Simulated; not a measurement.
# C3H11ClSi2: molecular dynamics

Purpose: to follow the molecule's vibrations and see whether its bonds hold. The start is relaxed first. Runs: 166 steps of 0.5 fs under a Nosé-Hoover thermostat at 2000 K; 40 steps of 4 fs at constant energy, with velocities drawn for 200 K. SMILES of the start: CC[SiH]([SiH3])CCl.

Method: UKS B3LYP-D4/STO-3G.

1 further run of the same task is left out (it didn't finish).

## 1. The system as given

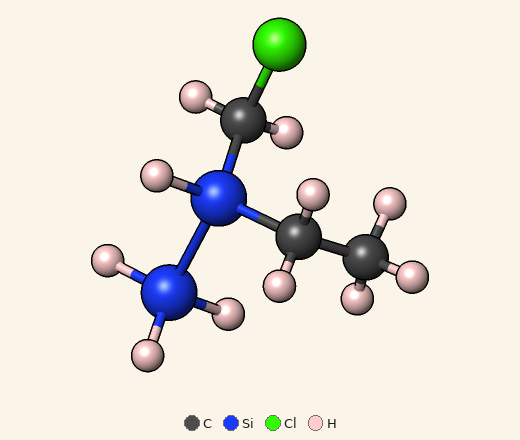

Start, viewed from a chosen angle; carbon dark grey, silicon blue, chlorine green, hydrogen pink.

The coordinates stand in the first input below.

## 2. Relaxing the start

input.yaml reads:

```yaml
crystal:
  periodic: [false, false, false]
  atoms:
    - { symbol: C, position_ang: [-0.0749, 1.1141, -1.7045] }
    - { symbol: C, position_ang: [0.9037, 1.0094, -0.6051] }
    - { symbol: Si, position_ang: [0.4046, -0.0946, 0.8193] }
    - { symbol: Si, position_ang: [0.412, -2.2803, 0.0994] }
    - { symbol: C, position_ang: [-1.2143, 0.2935, 1.5275] }
    - { symbol: Cl, position_ang: [-1.2137, 1.9893, 2.1496] }
    - { symbol: H, position_ang: [-0.3175, 0.2003, -2.1886] }
    - { symbol: H, position_ang: [0.2924, 1.8529, -2.4969] }
    - { symbol: H, position_ang: [-1.0603, 1.591, -1.2973] }
    - { symbol: H, position_ang: [1.8468, 0.6466, -1.0156] }
    - { symbol: H, position_ang: [1.1158, 2.0102, -0.1843] }
    - { symbol: H, position_ang: [1.5171, 0.0084, 1.8932] }
    - { symbol: H, position_ang: [-0.0588, -3.1571, 1.2236] }
    - { symbol: H, position_ang: [1.616, -2.6944, -0.4598] }
    - { symbol: H, position_ang: [-0.7202, -2.4268, -0.9314] }
    - { symbol: H, position_ang: [-2.0111, 0.2576, 0.8233] }
    - { symbol: H, position_ang: [-1.4565, -0.3205, 2.3876] }
magnetization:
  spin_polarized: true
basis:
  gaussian: { orbitals: STO-3G }
hamiltonian:
  xc: b3lyp
  dispersion: d4
relax:
  f_tol: 0.02
  max_steps: 40
output:
  orbitals: {}
```

Command:

```
> dft run input.yaml --threads 2 --pin off --max-ram 3072MiB --backend cpu --events-out ev --progress --plain --runs-dir out
```

Log, cut to the lines that bear on the results:

```text
Warning: RAYON_NUM_THREADS=2 ignored (pool sized by the plan → 2); use --threads N
[...]
Functional definition: B3LYP
[...]
737 factors; integrals over basis functions are off by at most 1.4e-5 eV
[...]
mean field -31211.77652626 eV, -1147.0116312380 hartree, gradient 6.2e-6 eV, S^2 0.000000; 0 other end points of the search recorded, 0 dependent functions left out
[...]
reference -31211.77676843 eV, -1147.0116401375 hartree; 37, 37 occupied and 16, 16 virtual orbitals, 737 factors
relax step   1: F+E_penalty+E_count = -31212.51522428 eV  Δ(F+E_penalty+E_count) = +0.000e0 eV  max|allowed force component| = 4.346e0 eV/Å  Δτ_max = 0.0000 Å  (24 SCF iters, accepted)
[...]
relax step   3: F+E_penalty+E_count = -31213.38258802 eV  Δ(F+E_penalty+E_count) = -8.772e-2 eV  max|allowed force component| = 2.150e-1 eV/Å  Δτ_max = 0.0965 Å  (25 SCF iters, accepted)
[...]
relax step   5: F+E_penalty+E_count = -31213.39166678 eV  Δ(F+E_penalty+E_count) = -1.446e-3 eV  max|allowed force component| = 2.062e-2 eV/Å  Δτ_max = 0.0396 Å  (25 SCF iters, accepted)
[...]
relax step   7: F+E_penalty+E_count = -31213.39230340 eV  Δ(F+E_penalty+E_count) = -1.178e-4 eV  max|allowed force component| = 1.581e-2 eV/Å  Δτ_max = 0.0098 Å  (20 SCF iters, accepted)
[...]
relax step   9: F+E_penalty+E_count = -31213.39248273 eV  Δ(F+E_penalty+E_count) = -5.114e-5 eV  max|allowed force component| = 9.695e-3 eV/Å  Δτ_max = 0.0223 Å  (20 SCF iters, accepted)
[...]
Atom 0 at    -0.096037     1.099794    -1.709010 Å, force    -0.002721     0.001989     0.004400 eV/Å
Atom 1 at     0.936683     1.053465    -0.545806 Å, force     0.003087    -0.004289     0.007754 eV/Å
Atom 2 at     0.486056    -0.168575     0.819202 Å, force    -0.004109     0.005811    -0.003814 eV/Å
Atom 3 at     0.311733    -2.290217     0.060124 Å, force     0.002943    -0.002930     0.001166 eV/Å
Atom 4 at    -1.181150     0.346062     1.558987 Å, force     0.012153     0.006801    -0.001766 eV/Å
Atom 5 at    -1.180514     2.132487     2.071188 Å, force     0.001017    -0.002632    -0.001711 eV/Å
Atom 6 at    -0.200940     0.115189    -2.191722 Å, force     0.000551     0.004100     0.001249 eV/Å
Atom 7 at     0.215740     1.822024    -2.479446 Å, force     0.000627    -0.002280    -0.001808 eV/Å
Atom 8 at    -1.087778     1.407695    -1.342683 Å, force     0.003584    -0.001725    -0.000952 eV/Å
Atom 9 at     1.928009     0.800085    -0.953142 Å, force    -0.004236     0.003562     0.000340 eV/Å
Atom 10 at     1.021233     2.059144    -0.105340 Å, force    -0.002207    -0.004540    -0.005111 eV/Å
Atom 11 at     1.464623    -0.075942     1.881108 Å, force     0.000351    -0.001120    -0.000151 eV/Å
Atom 12 at    -0.028630    -3.193611     1.134777 Å, force    -0.001225     0.001853     0.000717 eV/Å
Atom 13 at     1.559805    -2.729868    -0.518807 Å, force     0.000493     0.001756    -0.001622 eV/Å
Atom 14 at    -0.714310    -2.394662    -0.950953 Å, force    -0.001746    -0.000351     0.000997 eV/Å
Atom 15 at    -2.015403     0.242574     0.845128 Å, force    -0.003715    -0.000553    -0.003041 eV/Å
Atom 16 at    -1.438021    -0.226045     2.466395 Å, force    -0.004847    -0.005453     0.003353 eV/Å
Dipole moment:     0.108318    -0.473568    -0.195475 e Å
```

Wall time 67 s (2 threads of Arm Neoverse N1, shared host); peak memory 0.22 GiB.

Relaxation path:

```csv
step,energy from step 1 (eV),largest force component (eV/Å)
1,0.0000,4.3463
2,-0.7796,0.7672
3,-0.8674,0.2150
4,-0.8750,0.0693
5,-0.8764,0.0206
6,-0.8770,0.0253
7,-0.8771,0.0158
8,-0.8772,0.0079
9,-0.8773,0.0097
10,-0.8773,0.0122
```

Step 1 is the start.

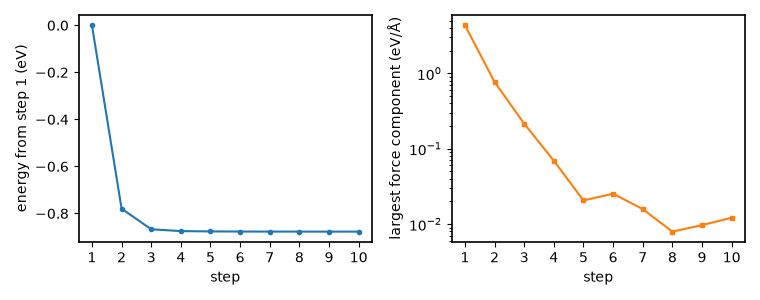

Energy and largest force along the relaxation.

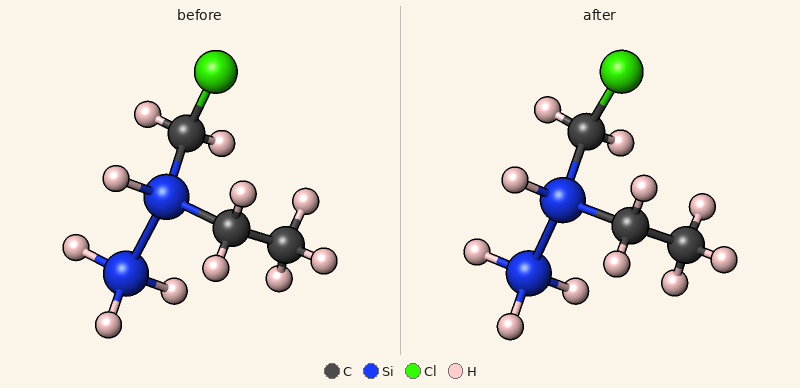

The structure before (left) and after (right), drawn at the same scale.

After: Bond lengths (14 of 16 bonds, heavy atoms first): C1–C2 1.556 Å, C2–Si3 1.887 Å, Si3–Si4 2.260 Å, Si3–C5 1.895 Å, C5–Cl6 1.858 Å, C1–H7 1.102 Å, C1–H8 1.101 Å, C1–H9 1.101 Å, C2–H10 1.101 Å, C2–H11 1.101 Å, Si3–H12 1.447 Å, Si4–H13 1.445 Å, Si4–H14 1.444 Å, Si4–H15 1.444 Å. Angles (14 of 30 angles, heavy atoms first): C1–C2–Si3 113.7°, C2–Si3–Si4 112.5°, C2–Si3–C5 108.5°, Si4–Si3–C5 108.6°, Si3–C5–Cl6 111.6°, C1–C2–H10 109.1°, C1–C2–H11 108.8°, Si3–C2–H10 109.5°, Si3–C2–H11 108.7°, C2–C1–H7 111.4°, C2–C1–H8 110.8°, C2–C1–H9 110.9°, C2–Si3–H12 109.1°, Si4–Si3–H12 111.0°.

## 3. Run 1

166 steps of 0.5 fs under a Nosé-Hoover thermostat at 2000 K, from the relaxed start.

input.yaml reads:

```yaml
crystal:
  periodic: [false, false, false]
  atoms:
    - { symbol: C, position_ang: [-0.096037, 1.099794, -1.70901] }
    - { symbol: C, position_ang: [0.936683, 1.053465, -0.545806] }
    - { symbol: Si, position_ang: [0.486056, -0.168575, 0.819202] }
    - { symbol: Si, position_ang: [0.311733, -2.290217, 0.060124] }
    - { symbol: C, position_ang: [-1.18115, 0.346062, 1.558987] }
    - { symbol: Cl, position_ang: [-1.180514, 2.132487, 2.071188] }
    - { symbol: H, position_ang: [-0.20094, 0.115189, -2.191722] }
    - { symbol: H, position_ang: [0.21574, 1.822024, -2.479446] }
    - { symbol: H, position_ang: [-1.087778, 1.407695, -1.342683] }
    - { symbol: H, position_ang: [1.928009, 0.800085, -0.953142] }
    - { symbol: H, position_ang: [1.021233, 2.059144, -0.10534] }
    - { symbol: H, position_ang: [1.464623, -0.075942, 1.881108] }
    - { symbol: H, position_ang: [-0.02863, -3.193611, 1.134777] }
    - { symbol: H, position_ang: [1.559805, -2.729868, -0.518807] }
    - { symbol: H, position_ang: [-0.71431, -2.394662, -0.950953] }
    - { symbol: H, position_ang: [-2.015403, 0.242574, 0.845128] }
    - { symbol: H, position_ang: [-1.438021, -0.226045, 2.466395] }
magnetization:
  spin_polarized: true
basis:
  gaussian: { orbitals: STO-3G }
hamiltonian:
  xc: b3lyp
  dispersion: d4
md:
  timestep: 0.5
  n_steps: 166
  ensemble: nvt_nose_hoover
  temperature: 2000.0
  initial_velocities: maxwell_boltzmann
  seed: 34418
```

Command:

```
> dft run input.yaml --threads 2 --pin off --max-ram 3072MiB --backend cpu --events-out ev --progress --plain --runs-dir out
```

Log, cut to the lines that bear on the results:

```text
Warning: RAYON_NUM_THREADS=2 ignored (pool sized by the plan → 2); use --threads N
[...]
[... 1 set-up line as earlier in the session ...]
[...]
734 factors; integrals over basis functions are off by at most 1.2e-5 eV
[...]
mean field -31212.65631109 eV, -1147.0439627342 hartree, gradient 1.2e-5 eV, S^2 0.000000; 0 other end points of the search recorded, 0 dependent functions left out
[...]
reference -31212.65655139 eV, -1147.0439715651 hartree; 37, 37 occupied and 16, 16 virtual orbitals, 734 factors
md step     0: t =     0.00 fs  T =  2000.0 K  F+E_penalty+E_count = -31213.39253884 eV  E_kin = 3.877800 eV  conserved = -31209.51473887 eV  (24 SCF iters)
[...]
md step    20: t =    10.00 fs  T =  1130.2 K  F+E_penalty+E_count = -31211.68978482 eV  E_kin = 2.191421 eV  conserved = -31209.50436665 eV  (26 SCF iters, 3 dispersion substeps)
[...]
md step    40: t =    20.00 fs  T =  1109.3 K  F+E_penalty+E_count = -31211.61929404 eV  E_kin = 2.150816 eV  conserved = -31209.50528529 eV  (26 SCF iters, 3 dispersion substeps)
[...]
md step    60: t =    30.00 fs  T =  1347.4 K  F+E_penalty+E_count = -31212.03163901 eV  E_kin = 2.612401 eV  conserved = -31209.50435801 eV  (26 SCF iters, 3 dispersion substeps)
[...]
md step    80: t =    40.00 fs  T =  1141.3 K  F+E_penalty+E_count = -31211.56433057 eV  E_kin = 2.212828 eV  conserved = -31209.50164053 eV  (26 SCF iters, 3 dispersion substeps)
md step    81: t =    40.50 fs  T =  1144.9 K  F+E_penalty+E_count = -31211.56579014 eV  E_kin = 2.219769 eV  conserved = -31209.50068436 eV  (26 SCF iters, 3 dispersion substeps)
md step    82: t =    41.00 fs  T =  1129.9 K  F+E_penalty+E_count = -31211.53014394 eV  E_kin = 2.190759 eV  conserved = -31209.49860333 eV  (26 SCF iters, 3 dispersion substeps)
```

## 4. The log goes on: dynamics from the start

Output, continued, cut to the lines that bear on the results:

```text
md step    83: t =    41.50 fs  T =  1113.5 K  F+E_penalty+E_count = -31211.49130272 eV  E_kin = 2.159034 eV  conserved = -31209.49602918 eV  (26 SCF iters, 3 dispersion substeps)
[...]
md step   104: t =    52.00 fs  T =  1034.1 K  F+E_penalty+E_count = -31211.23512204 eV  E_kin = 2.004982 eV  conserved = -31209.49773271 eV  (26 SCF iters, 3 dispersion substeps)
[...]
md step   125: t =    62.50 fs  T =  1400.3 K  F+E_penalty+E_count = -31211.81335917 eV  E_kin = 2.715108 eV  conserved = -31209.50343297 eV  (26 SCF iters, 3 dispersion substeps)
[...]
md step   146: t =    73.00 fs  T =  1297.8 K  F+E_penalty+E_count = -31211.45604191 eV  E_kin = 2.516343 eV  conserved = -31209.49844062 eV  (25 SCF iters, 3 dispersion substeps)
[...]
Atom 7 at    -1.223464     0.906951    -1.175354 Å, force     0.872128     0.427517    -0.135646 eV/Å
Atom 8 at     0.143237     0.530808    -2.311950 Å, force    -0.689080    -2.067777    -1.269962 eV/Å
Atom 9 at     1.808195     0.643505    -1.355743 Å, force     0.154096     0.955889     2.911234 eV/Å
Atom 10 at     1.195537     1.880713     0.155833 Å, force     0.937114    -0.464228    -1.988552 eV/Å
Atom 11 at     1.647802    -0.243815     1.803949 Å, force    -0.571512    -0.011345     0.103361 eV/Å
Atom 12 at     0.028824    -3.082773     1.194126 Å, force     0.802538    -0.665755    -0.310415 eV/Å
Atom 13 at     1.503817    -2.213266    -0.820203 Å, force    -1.496322    -1.283102     0.717073 eV/Å
Atom 14 at    -1.078540    -2.398957    -0.665791 Å, force     1.216274     0.160416    -0.076637 eV/Å
Atom 15 at    -2.004562    -0.030615     1.320601 Å, force     0.872288     0.323618    -0.257041 eV/Å
Atom 16 at    -0.860573    -0.148335     2.695783 Å, force    -0.800620     1.292247    -1.021049 eV/Å
Dipole moment:     0.152814    -0.648532    -0.148854 e Å
```

Run time: 18 min. Hardware: 2 threads of Arm Neoverse N1, shared host; peak memory 0.22 GiB.

## 5. Frames and traces

The trajectory, every 7 steps (energies from step 0):

| time (fs) | T (K) | potential energy change (meV/atom) | conserved energy change (meV/atom) |
| --- | --- | --- | --- |
| 0.0 | 2000 | 0.0 | 0.00 |
| 3.5 | 1014 | 113.3 | 0.84 |
| 7.0 | 468 | 176.2 | 1.33 |
| 10.5 | 1194 | 92.9 | 0.60 |
| 14.0 | 1331 | 77.9 | 0.56 |
| 17.5 | 886 | 129.9 | 1.23 |
| 21.0 | 942 | 123.9 | 0.89 |
| 24.5 | 915 | 127.7 | 0.84 |
| 28.0 | 1137 | 103.6 | 1.00 |
| 31.5 | 1160 | 102.5 | 1.05 |
| 35.0 | 796 | 145.4 | 1.07 |
| 38.5 | 969 | 126.6 | 0.89 |
| 42.0 | 1115 | 112.0 | 1.17 |
| 45.5 | 1065 | 119.6 | 0.99 |
| 49.0 | 1063 | 121.6 | 0.96 |
| 52.5 | 977 | 133.8 | 1.04 |
| 56.0 | 1000 | 133.2 | 1.06 |
| 59.5 | 1398 | 90.5 | 1.02 |
| 63.0 | 1267 | 108.7 | 0.82 |
| 66.5 | 901 | 153.0 | 1.14 |
| 70.0 | 1414 | 97.5 | 1.09 |
| 73.5 | 1153 | 131.2 | 1.23 |
| 77.0 | 1094 | 140.2 | 0.88 |
| 80.5 | 1164 | 135.4 | 1.20 |
| 83.0 | 1266 | 125.9 | 0.80 |

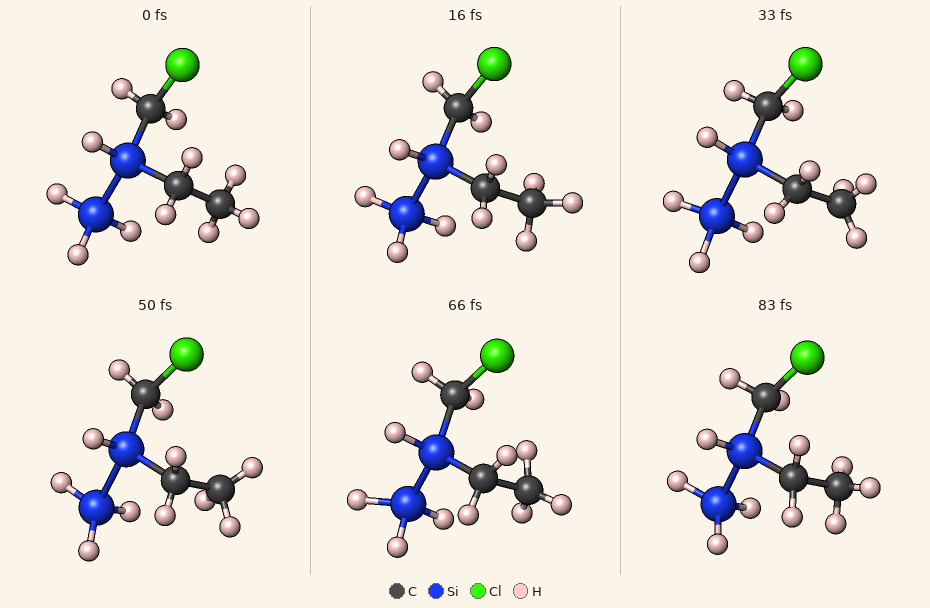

Six frames of the run, seen from a chosen angle. Sticks join atoms within a bonding distance in each frame.

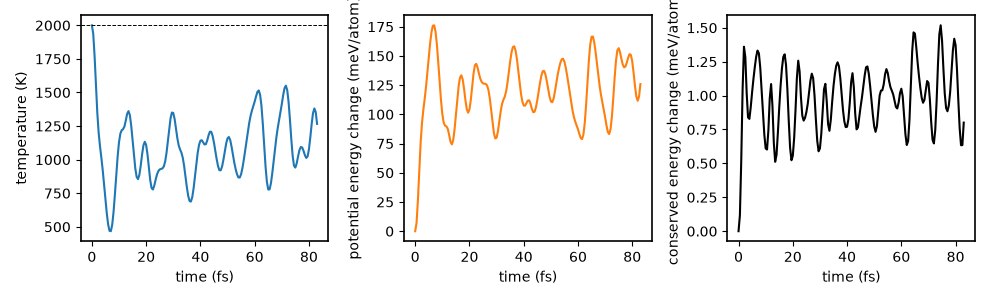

Traces against time; each panel has its own scale. The dashed line is the set temperature.

## 6. Snapshots as a file

Positions (Å) and forces (eV/Å):

```xyz
17
time_fs=14.0 T=1331 dE=1.3237
C    -0.096    1.146   -1.717    0.073   -0.308   -0.012
C     0.931    0.963   -0.559    4.035    1.240   -2.232
Si    0.496   -0.254    0.829    1.698    3.253    0.770
Si    0.311   -2.240    0.071   -0.929   -3.218    0.047
C    -1.136    0.334    1.608   -1.647    0.469   -0.647
Cl   -1.217    2.171    2.064    0.264   -0.753   -0.293
H     0.060    0.422   -2.509   -0.022   -1.036   -0.154
H    -0.114    2.076   -2.294    0.424    0.775    0.672
H    -1.085    1.000   -1.298   -0.790   -0.026   -0.103
H     2.037    0.868   -1.020   -2.699   -1.771    0.549
H     1.286    1.939   -0.207   -1.740    0.752    1.363
H     1.718   -0.059    1.630   -0.906   -0.351    0.333
H     0.004   -3.364    1.016    0.181    1.168   -0.624
H     1.506   -2.591   -0.591    0.865   -0.194   -0.347
H    -0.689   -2.223   -0.950   -0.421   -0.102   -0.206
H    -1.987    0.203    0.830    1.324    0.163    1.325
H    -1.462   -0.168    2.549    0.289   -0.062   -0.441
17
time_fs=27.5 T=1049 dE=1.9303
C    -0.133    1.141   -1.715    0.638    3.206   -1.750
C     0.980    0.925   -0.607   -0.013   -0.727    1.417
Si    0.542   -0.188    0.869   -1.159   -2.078    0.733
Si    0.302   -2.312    0.012   -1.957    1.025    3.462
C    -1.108    0.380    1.659    1.731   -0.800    1.767
Cl   -1.242    2.180    2.046    0.211    0.169    0.174
H     0.261    0.718   -2.715   -0.853    0.585    1.545
H    -0.147    2.377   -1.850   -0.472   -3.960    0.074
H    -1.201    0.774   -1.561    1.440    0.347    0.267
H     1.932    0.447   -1.086   -1.414    2.083    1.097
H     0.999    1.860    0.040    1.481   -0.265   -1.873
H     1.372   -0.307    2.102    0.149    0.629   -1.231
H    -0.076   -3.243    1.170    0.881    0.731   -1.707
H     1.518   -2.425   -0.639    1.408   -1.064   -0.886
H    -0.806   -2.244   -0.873   -0.305   -0.309   -0.639
H    -1.927    0.198    1.036   -2.077   -0.452   -1.711
H    -1.307   -0.217    2.604    0.308    0.880   -0.737
17
time_fs=41.5 T=1114 dE=1.9012
C    -0.103    1.157   -1.695    0.414   -5.559    0.857
C     1.027    0.983   -0.550   -2.644   -0.492   -2.185
Si    0.524   -0.183    0.905    2.014    1.217   -0.884
Si    0.284   -2.325   -0.023   -0.543   -1.796    2.942
C    -1.093    0.365    1.675   -2.207   -0.001   -1.145
Cl   -1.254    2.194    2.030    0.107   -0.086   -0.632
H     0.161    0.977   -2.768    0.524    0.287    0.939
H    -0.546    2.057   -1.588   -1.937    4.307    0.226
H    -0.904    0.406   -1.458    0.374    0.531   -0.569
H     1.726    0.389   -1.085    2.003   -0.458   -0.418
H     1.362    2.013   -0.480    0.846    0.127    1.326
H     1.677    0.084    1.861   -1.368   -0.854   -0.621
H     0.203   -3.449    1.052   -0.512    2.040   -1.075
H     1.295   -2.996   -0.700    1.910    0.343   -1.021
H    -0.775   -2.570   -0.954   -0.753    0.538    0.078
H    -2.051    0.001    1.104    1.910    0.980    0.970
H    -1.186    0.022    2.684   -0.137   -1.124    1.211
17
time_fs=55.5 T=939 dE=2.3776
C    -0.122    1.115   -1.581   -0.925    4.340   -0.319
C     1.037    0.938   -0.599    4.383    0.054    2.344
Si    0.532   -0.154    0.836    0.639   -2.634    1.690
Si    0.284   -2.348   -0.020   -1.816    2.581    3.173
C    -1.117    0.339    1.781    1.538   -0.587    0.604
Cl   -1.258    2.204    1.995    0.125   -0.618    0.466
H     0.314    1.512   -2.477    0.372   -0.499   -1.695
H    -0.975    1.928   -1.472    1.992   -1.737    1.283
H    -0.627    0.192   -1.711   -0.618   -1.592   -0.716
H     2.085    0.576   -1.028   -3.134   -0.748   -0.305
H     1.639    1.741   -0.081   -2.353    1.223   -0.630
H     1.652   -0.232    1.876   -1.269    0.420   -1.142
H    -0.092   -3.140    1.230    1.122    0.180   -1.757
H     1.466   -2.422   -0.812    0.315   -1.094   -0.317
H    -0.970   -2.216   -0.723    0.269   -0.492   -0.588
H    -1.950    0.140    1.128   -0.989   -0.450   -0.526
H    -1.271   -0.276    2.764    0.348    1.650   -1.565
17
time_fs=69.0 T=1294 dE=1.8713
C    -0.112    1.117   -1.566   -1.433   -0.661   -1.257
C     1.087    0.954   -0.545   -2.909    0.894   -0.619
Si    0.518   -0.237    0.806    1.239    2.226    2.925
Si    0.248   -2.235    0.043    0.843   -4.658   -2.188
C    -1.059    0.346    1.723   -0.848    0.395   -1.716
Cl   -1.254    2.191    1.970    0.120   -0.306   -0.488
H     0.030    1.989   -2.390   -0.369   -2.310    2.430
H    -0.877    1.361   -0.767   -0.400    0.474   -2.038
H    -0.478    0.124   -2.118    1.131    2.341    1.292
H     1.918    0.522   -1.019    2.272   -0.125   -0.854
H     1.139    2.033   -0.279    1.295   -0.838    0.778
H     1.488   -0.255    1.961   -0.583   -0.045   -1.245
H     0.386   -3.476    0.864   -1.068    1.373    0.340
H     1.351   -2.752   -0.784    0.098    1.311    0.059
H    -0.793   -2.421   -0.975   -0.167    0.296    0.894
H    -2.010   -0.044    1.273    0.516    0.565    0.050
H    -1.071    0.017    2.732    0.263   -0.932    1.639
17
time_fs=83.0 T=1266 dE=2.1406
C    -0.185    1.147   -1.515    1.196   -0.481    1.381
C     1.080    0.963   -0.513   -2.525    0.186   -0.532
Si    0.530   -0.235    0.860    1.782    0.110   -1.705
Si    0.235   -2.265    0.020   -0.286    0.662   -0.548
C    -1.013    0.365    1.669   -0.895   -1.559    2.604
Cl   -1.241    2.171    1.928    0.123    0.199    0.058
H    -0.079    2.067   -2.036   -0.692    2.215    0.070
H    -1.224    0.907   -1.175    0.872    0.427   -0.136
H     0.143    0.531   -2.312   -0.689   -2.068   -1.270
H     1.808    0.643   -1.356    0.154    0.956    2.911
H     1.196    1.881    0.156    0.937   -0.464   -1.989
H     1.648   -0.244    1.804   -0.572   -0.011    0.103
H     0.029   -3.083    1.194    0.802   -0.666   -0.310
H     1.504   -2.213   -0.820   -1.496   -1.283    0.717
H    -1.079   -2.399   -0.666    1.216    0.160   -0.077
H    -2.005   -0.031    1.321    0.872    0.324   -0.257
H    -0.861   -0.148    2.696   -0.801    1.292   -1.021
```

On run 1: Against a set 2000 K the second half averages 1142 K with a spread of 198 K; 123 meV/atom has gone into potential energy, and a thermostat that acts over some 100 fs has not made it up in 83 fs. The conserved energy strays from its start by at most 1.52 meV/atom, 1.2 % of the mean kinetic energy, so a step of 0.5 fs is short enough over this time. No bond forms or breaks.

[end of part 1 of 2]
